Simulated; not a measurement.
# Geometry relaxation of C3H9In (charge +1) (part 1 of 2)

- system: C3H9In, charge +1, multiplicity 2
- method: B3LYP/def2-SVP, UKS, core potentials def2-SVP

The geometry comes from this level: PBE0-D4/def2-TZVP. Figures and captions count atoms from 1; the log counts them from 0 in places.

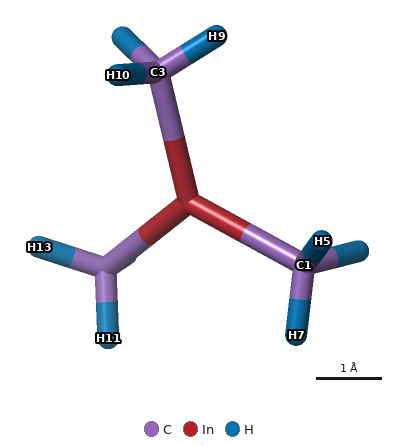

*The starting structure (stick view, seen at a tilt; atoms are numbered from 1 in the order of the input). Sticks mark near contacts.*

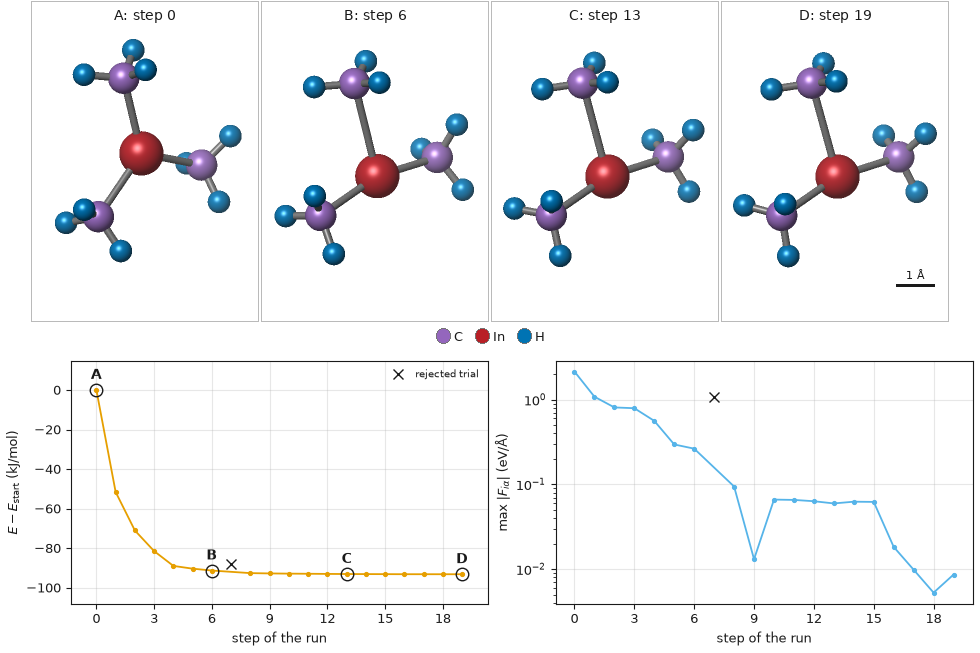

*Frames of the relaxation (ball-and-stick view, seen at a tilt) above the curves, on which the letters mark them (the first geometry is step 0 here and step 1 in the log).*

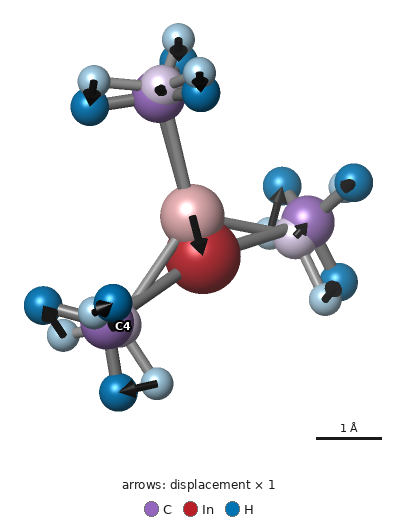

*Start (faint) and end (solid) with the displacements as black arrows, at true length (ball-and-stick view, seen at a tilt). The two geometries are laid on each other by the best rigid fit.*

The atom that moves furthest after the best rigid fit is H6 (0.77 Å). By element the largest moves are H 0.77 Å, In 0.66 Å, C 0.29 Å. Among the contacts that change: In2–C3 2.164 → 2.676 Å, C1–In2 2.164 → 2.144 Å, C1–H5 1.091 → 1.099 Å. Among the angles that change: C1–In2–C4 120.1° → 165.3°, C1–In2–C3 120.0° → 97.3°, In2–C3–H10 109.2° → 95.7°. After 19 geometry steps the energy has fallen by 93.2 kJ/mol. Largest force component: 2.1 eV/Å at the start, 0.0086 eV/Å at the end. The line search rejected the trial step at point 7 (counted from 0) and went back. (Atoms are counted from 1 in the order of the input.)

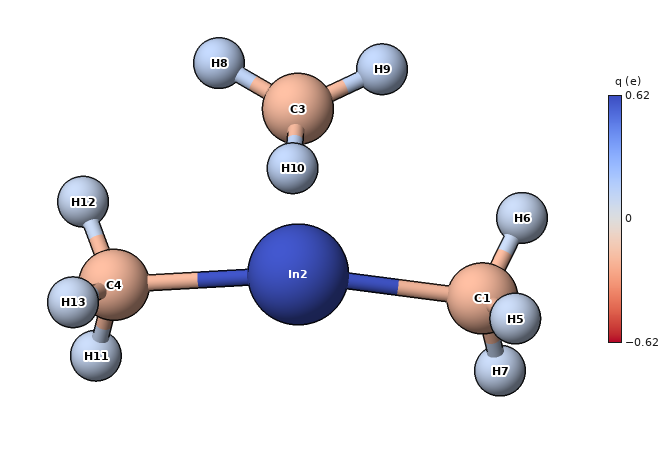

*Mulliken charges, as the colour of each atom (ball-and-stick view, seen at a tilt; atoms are numbered from 1 in the order of the input).*

By element: C −0.20, In +0.59 and H +0.10 to +0.13 e.

These pictures come from the run below.

### Input
```yaml
crystal:
  periodic: [false, false, false]
  atoms:
    - symbol: C
      position_ang: [-0.506200, 1.897900, -0.902800]
    - symbol: In
      position_ang: [0.007900, -0.003300, -0.006900]
    - symbol: C
      position_ang: [1.475300, -0.088600, 1.581000]
    - symbol: C
      position_ang: [-0.956600, -1.818200, -0.683200]
    - symbol: H
      position_ang: [0.329400, 2.598000, -0.853700]
    - symbol: H
      position_ang: [-1.344900, 2.339400, -0.357000]
    - symbol: H
      position_ang: [-0.811500, 1.777000, -1.943300]
    - symbol: H
      position_ang: [1.276400, -0.918200, 2.261200]
    - symbol: H
      position_ang: [1.500700, 0.842500, 2.149300]
    - symbol: H
      position_ang: [2.467200, -0.242700, 1.146600]
    - symbol: H
      position_ang: [-1.254700, -1.743900, -1.730100]
    - symbol: H
      position_ang: [-1.858700, -1.990800, -0.089300]
    - symbol: H
      position_ang: [-0.304000, -2.683700, -0.557100]
basis:
  gaussian: {orbitals: def2-SVP}
total_charge: 1
magnetization: {spin_polarized: true, initial_magnetization: 1}
relax: {}
hamiltonian: {xc: {name: B3LYP}}
```

Command:
```bash
dft run in.yaml --threads 1 --pin off --max-ram 3480MiB --events-out events.jsonl --progress --plain --runs-dir runs
```

### What the program printed
```
The last accepted step is kept in runs//last_step.txt (removed where the run ends without a failure and the disk answers)
Functional definition: B3LYP
  name "B3LYP"
  parameter a0 = 0.2
  parameter ax = 0.72
  parameter ac = 0.81
  exchange = (1 - a0 - ax)*slater_x + ax*b88_x + a0*exact_x
  correlation = (1 - ac)*vwn_rpa_c + ac*lyp_c
1349 factors; integrals over basis functions are off by at most 3.2e-4 eV
mean field evaluation 1: about -8402.3815 eV, gradient 6.2e1 eV
mean field evaluation 2: about -8391.6353 eV, gradient 7.0e1 eV
mean field evaluation 4: about -8419.7590 eV, gradient 1.8e1 eV
mean field evaluation 8: about -8421.8760 eV, gradient 7.5e-1 eV
mean field evaluation 16: about -8421.8953 eV, gradient 8.1e-2 eV
mean field evaluation 32: about -8421.8964 eV, gradient 2.2e-4 eV
mean field evaluation 64: about -8421.8927 eV, gradient 1.1e-1 eV
mean field -8421.89639283 eV, -309.4989838700 hartree, gradient 1.3e-6 eV, S^2 0.756864; 3 other end points of the search recorded, 0 dependent functions left out
the calculation of the forces begins
reference -8421.89668611 eV, -309.4989946480 hartree; 24, 23 occupied and 89, 90 virtual orbitals, 1349 factors
relax step   1: F+E_penalty+E_count = -8421.89639283 eV  Δ(F+E_penalty+E_count) = +0.000e0 eV  max|allowed force component| = 2.148e0 eV/Å  Δτ_max = 0.0000 Å  (256 SCF iters, accepted)
these checks for a lower state are left out or cut short: starts, cluster_reference, orbital_swaps, neighbouring_geometries, increment
1349 factors; integrals over basis functions are off by at most 3.8e-4 eV
mean field -8422.43114807 eV, -309.5186357627 hartree, gradient 2.2e-5 eV, S^2 0.756296; 1 other end points of the search recorded, 0 dependent functions left out
[... from here on the field's lines of each further geometry are left out, up to the last ...]
relax step   2: F+E_penalty+E_count = -8422.43114807 eV  Δ(F+E_penalty+E_count) = -5.348e-1 eV  max|allowed force component| = 1.084e0 eV/Å  Δτ_max = 0.1924 Å  (42 SCF iters, accepted)
relax step   3: F+E_penalty+E_count = -8422.63291194 eV  Δ(F+E_penalty+E_count) = -2.018e-1 eV  max|allowed force component| = 8.104e-1 eV/Å  Δτ_max = 0.1977 Å  (34 SCF iters, accepted)
relax step   4: F+E_penalty+E_count = -8422.74100807 eV  Δ(F+E_penalty+E_count) = -1.081e-1 eV  max|allowed force component| = 7.933e-1 eV/Å  Δτ_max = 0.1532 Å  (34 SCF iters, accepted)
relax step   5: F+E_penalty+E_count = -8422.81861994 eV  Δ(F+E_penalty+E_count) = -7.761e-2 eV  max|allowed force component| = 5.623e-1 eV/Å  Δτ_max = 0.1686 Å  (33 SCF iters, accepted)
relax step   6: F+E_penalty+E_count = -8422.83302349 eV  Δ(F+E_penalty+E_count) = -1.440e-2 eV  max|allowed force component| = 2.962e-1 eV/Å  Δτ_max = 0.0840 Å  (32 SCF iters, accepted)
relax step   7: F+E_penalty+E_count = -8422.84286337 eV  Δ(F+E_penalty+E_count) = -9.840e-3 eV  max|allowed force component| = 2.643e-1 eV/Å  Δτ_max = 0.0880 Å  (31 SCF iters, accepted)
relax step   8: F+E_penalty+E_count = -8422.80810584 eV  Δ(F+E_penalty+E_count) = +3.476e-2 eV  max|allowed force component| = 1.071e0 eV/Å  Δτ_max = 0.1077 Å  (36 SCF iters, rejected (line search))
relax step   9: F+E_penalty+E_count = -8422.85639279 eV  Δ(F+E_penalty+E_count) = -1.353e-2 eV  max|allowed force component| = 9.450e-2 eV/Å  Δτ_max = 0.0427 Å  (31 SCF iters, accepted)
relax step  10: F+E_penalty+E_count = -8422.85799623 eV  Δ(F+E_penalty+E_count) = -1.603e-3 eV  max|allowed force component| = 1.310e-2 eV/Å  Δτ_max = 0.0483 Å  (29 SCF iters, accepted)
relax step  11: F+E_penalty+E_count = -8422.85904976 eV  Δ(F+E_penalty+E_count) = -1.054e-3 eV  max|allowed force component| = 6.623e-2 eV/Å  Δτ_max = 0.0639 Å  (28 SCF iters, accepted)
relax step  12: F+E_penalty+E_count = -8422.85976802 eV  Δ(F+E_penalty+E_count) = -7.183e-4 eV  max|allowed force component| = 6.564e-2 eV/Å  Δτ_max = 0.0376 Å  (28 SCF iters, accepted)
relax step  13: F+E_penalty+E_count = -8422.86056343 eV  Δ(F+E_penalty+E_count) = -7.954e-4 eV  max|allowed force component| = 6.334e-2 eV/Å  Δτ_max = 0.0509 Å  (28 SCF iters, accepted)
relax step  14: F+E_penalty+E_count = -8422.86112585 eV  Δ(F+E_penalty+E_count) = -5.624e-4 eV  max|allowed force component| = 5.964e-2 eV/Å  Δτ_max = 0.0411 Å  (29 SCF iters, accepted)
relax step  15: F+E_penalty+E_count = -8422.86148107 eV  Δ(F+E_penalty+E_count) = -3.552e-4 eV  max|allowed force component| = 6.253e-2 eV/Å  Δτ_max = 0.0507 Å  (30 SCF iters, accepted)
relax step  16: F+E_penalty+E_count = -8422.86175398 eV  Δ(F+E_penalty+E_count) = -2.729e-4 eV  max|allowed force component| = 6.218e-2 eV/Å  Δτ_max = 0.0337 Å  (29 SCF iters, accepted)
relax step  17: F+E_penalty+E_count = -8422.86211380 eV  Δ(F+E_penalty+E_count) = -3.598e-4 eV  max|allowed force component| = 1.830e-2 eV/Å  Δτ_max = 0.0093 Å  (27 SCF iters, accepted)
relax step  18: F+E_penalty+E_count = -8422.86216276 eV  Δ(F+E_penalty+E_count) = -4.896e-5 eV  max|allowed force component| = 9.845e-3 eV/Å  Δτ_max = 0.0087 Å  (27 SCF iters, accepted)
relax step  19: F+E_penalty+E_count = -8422.86221268 eV  Δ(F+E_penalty+E_count) = -4.992e-5 eV  max|allowed force component| = 5.278e-3 eV/Å  Δτ_max = 0.0114 Å  (27 SCF iters, accepted)
the calculation of the forces begins
reference -8422.86253462 eV, -309.5344889260 hartree; 24, 23 occupied and 89, 90 virtual orbitals, 1349 factors
relax step  20: F+E_penalty+E_count = -8422.86224235 eV  Δ(F+E_penalty+E_count) = -2.967e-5 eV  max|allowed force component| = 8.630e-3 eV/Å  Δτ_max = 0.0222 Å  (29 SCF iters, accepted)
1349 factors; integrals over basis functions are off by at most 3.7e-4 eV
mean field -8422.86224235 eV, -309.5344781854 hartree, gradient 5.9e-5 eV, S^2 0.753232; 1 other end points of the search recorded, 0 dependent functions left out
the calculation of the forces begins
reference -8422.86253462 eV, -309.5344889260 hartree; 24, 23 occupied and 89, 90 virtual orbitals, 1349 factors
Total energy: -8422.86253462 eV, -309.5344889260 hartree
Atom 0 at    -0.327429     2.131722    -0.860542 Å, force     0.002077     0.004048     0.000979 eV/Å
Atom 1 at    -0.414933     0.016925    -0.519159 Å, force     0.002700    -0.000010     0.001096 eV/Å
Atom 2 at     1.246710    -0.059960     1.577282 Å, force    -0.000341    -0.000408    -0.001376 eV/Å
Atom 3 at    -0.838759    -2.082713    -0.610949 Å, force     0.000930    -0.003136     0.001247 eV/Å
Atom 4 at     0.723316     2.425975    -0.994810 Å, force    -0.008630    -0.000522     0.000796 eV/Å
Atom 5 at    -0.760376     2.646017     0.009662 Å, force     0.003377    -0.001797    -0.007262 eV/Å
Atom 6 at    -0.908807     2.356052    -1.766679 Å, force     0.002944     0.001008     0.005101 eV/Å
Atom 7 at     0.820247    -0.926114     2.092378 Å, force     0.001290     0.001199     0.000068 eV/Å
Atom 8 at     1.051272     0.938266     1.980700 Å, force     0.000150    -0.001371    -0.000523 eV/Å
Atom 9 at     2.158566    -0.208216     0.988062 Å, force    -0.002795     0.000234     0.001077 eV/Å
Atom 10 at    -1.470296    -2.265739    -1.492440 Å, force     0.002387    -0.001191     0.004672 eV/Å
Atom 11 at    -1.368697    -2.374389     0.307319 Å, force     0.003094    -0.000197    -0.006428 eV/Å
Atom 12 at     0.109486    -2.632427    -0.696125 Å, force    -0.007184     0.002142     0.000554 eV/Å
Dipole moment:     0.150230    -0.007103     0.186915 e Å
```

### Trajectory as extended XYZ (Å, eV, eV/Å), 20 frames, from step=1 to step=20
```
13
Properties=species:S:1:pos:R:3:forces:R:3 step=1 energy=-8421.89639
C    -0.5062    1.8979   -0.9028    0.3631   1.0686   0.3814
In    0.0079   -0.0033   -0.0069   -1.5358   0.1098  -1.7313
C     1.4753   -0.0886    1.5810    2.0639  -0.1330   2.1482
C    -0.9566   -1.8182   -0.6832    0.0984  -1.1056   0.5087
H     0.3294    2.5980   -0.8537    0.1968   0.2023  -0.0122
H    -1.3449    2.3394   -0.3570   -0.2019  -0.0521   0.3657
H    -0.8115    1.7770   -1.9433    0.0515  -0.5924  -0.3882
H     1.2764   -0.9182    2.2612   -0.6640  -0.4412  -0.1511
H     1.5007    0.8425    2.1493   -0.5399   0.5710  -0.2191
H     2.4672   -0.2427    1.1466    0.0149  -0.0547  -0.8168
H    -1.2547   -1.7439   -1.7301    0.1782   0.5292  -0.4540
H    -1.8587   -1.9908   -0.0893   -0.1732   0.1373   0.3560
H    -0.3040   -2.6837   -0.5571    0.1480  -0.2392   0.0128
13
Properties=species:S:1:pos:R:3:forces:R:3 step=2 energy=-8422.43115
C    -0.4417    2.0397   -0.8516   -0.3436  -0.4396  -0.3996
In   -0.0877    0.0032   -0.1182   -0.4155   0.0257  -0.4082
C     1.4812   -0.0906    1.5835    1.0843  -0.0635   1.0806
C    -0.9258   -1.9647   -0.6137   -0.2411   0.4638  -0.4600
H     0.3621    2.7873   -0.8642    0.1276  -0.2370   0.0802
H    -1.3237    2.4149   -0.3064    0.0681  -0.0236  -0.0376
H    -0.7330    1.7218   -1.8842    0.1099   0.4816   0.3399
H     1.1812   -0.9540    2.2051   -0.1134   0.1779  -0.2899
H     1.4146    0.8920    2.0862   -0.1604  -0.1877  -0.2706
H     2.4273   -0.2460    1.0268   -0.3776   0.0426  -0.0571
H    -1.1629   -1.6992   -1.6752    0.0085  -0.4593   0.4067
H    -1.8554   -2.0642   -0.0292    0.0729   0.0104  -0.0358
H    -0.3159   -2.8748   -0.5443    0.1801   0.2086   0.0516
13
Properties=species:S:1:pos:R:3:forces:R:3 step=3 energy=-8422.63291
C    -0.4482    2.0660   -0.8648    0.0787  -0.0282  -0.4356
In   -0.1605    0.0086   -0.1895   -0.4131   0.0164  -0.4862
C     1.4998   -0.0934    1.6013    0.5642  -0.0354   0.4678
C    -0.9372   -1.9887   -0.6222    0.0707  -0.0293  -0.4482
H     0.4430    2.7222   -0.7576   -0.3793  -0.3435  -0.1011
H    -1.3032    2.4611   -0.2888    0.1128   0.0042  -0.0740
H    -0.7446    1.9103   -1.9425    0.2935   0.2607   0.7673
H     1.1549   -0.9653    2.1863    0.0141   0.2412  -0.2197
H     1.3902    0.9035    2.0662   -0.0490  -0.2696  -0.1884
H     2.4075   -0.2475    0.9832   -0.3553   0.0516   0.1236
H    -1.2196   -1.8852   -1.7108    0.2491  -0.2430   0.8104
H    -1.8432   -2.1079   -0.0028    0.1059  -0.0353  -0.0751
H    -0.2185   -2.8181   -0.4434   -0.2923   0.4103  -0.1407
13
Properties=species:S:1:pos:R:3:forces:R:3 step=4 energy=-8422.74101
C    -0.4335    2.1050   -0.8485    0.2332   0.1370  -0.4487
In   -0.2674    0.0160   -0.2890   -0.2736   0.0140  -0.2174
C     1.4825   -0.0936    1.5797    0.2198  -0.0174   0.1251
C    -0.9306   -2.0269   -0.5997    0.1816  -0.2232  -0.4470
H     0.5178    2.6675   -0.6831   -0.5580  -0.3299  -0.1710
H    -1.2596    2.5475   -0.2642    0.1325  -0.0518  -0.0488
H    -0.7195    2.0602   -1.9378    0.2989   0.1548   0.7608
H     1.1046   -0.9673    2.1357    0.0671   0.2095  -0.1348
H     1.3417    0.9082    2.0180    0.0118  -0.2358  -0.1064
H     2.3634   -0.2459    0.9291   -0.2566   0.0425   0.1613
H    -1.2301   -2.0361   -1.6869    0.2791  -0.1432   0.7933
H    -1.8186   -2.1957    0.0346    0.1355   0.0136  -0.0570
H    -0.1306   -2.7734   -0.3731   -0.4712   0.4298  -0.2094
13
Properties=species:S:1:pos:R:3:forces:R:3 step=5 energy=-8422.81862
C    -0.4041    2.1338   -0.8338    0.0789   0.2243  -0.3260
In   -0.3900    0.0234   -0.3861    0.0064  -0.0052  -0.1253
C     1.4289   -0.0875    1.5352    0.0931  -0.0113   0.0601
C    -0.9103   -2.0610   -0.5831    0.0096  -0.2677  -0.3196
H     0.5846    2.6049   -0.6359   -0.4221  -0.2527  -0.1156
H    -1.1871    2.6068   -0.2157    0.1149  -0.0510  -0.0322
H    -0.6867    2.2201   -1.9130    0.2251  -0.0245   0.5484
H     1.0528   -0.9566    2.0876   -0.0119   0.0499  -0.0446
H     1.2900    0.9083    1.9720   -0.0245  -0.0474  -0.0380
H     2.2954   -0.2388    0.8776   -0.0807   0.0120   0.0123
H    -1.2381   -2.1992   -1.6447    0.2462   0.0314   0.5623
H    -1.7623   -2.2637    0.0890    0.1175   0.0167  -0.0376
H    -0.0527   -2.7251   -0.3345   -0.3524   0.3257  -0.1442
```

Timing: the run behind this (13 atoms in its input) needed 3.8 min on one thread of Arm Neoverse V2. The host was shared with other jobs. The program was a development build.
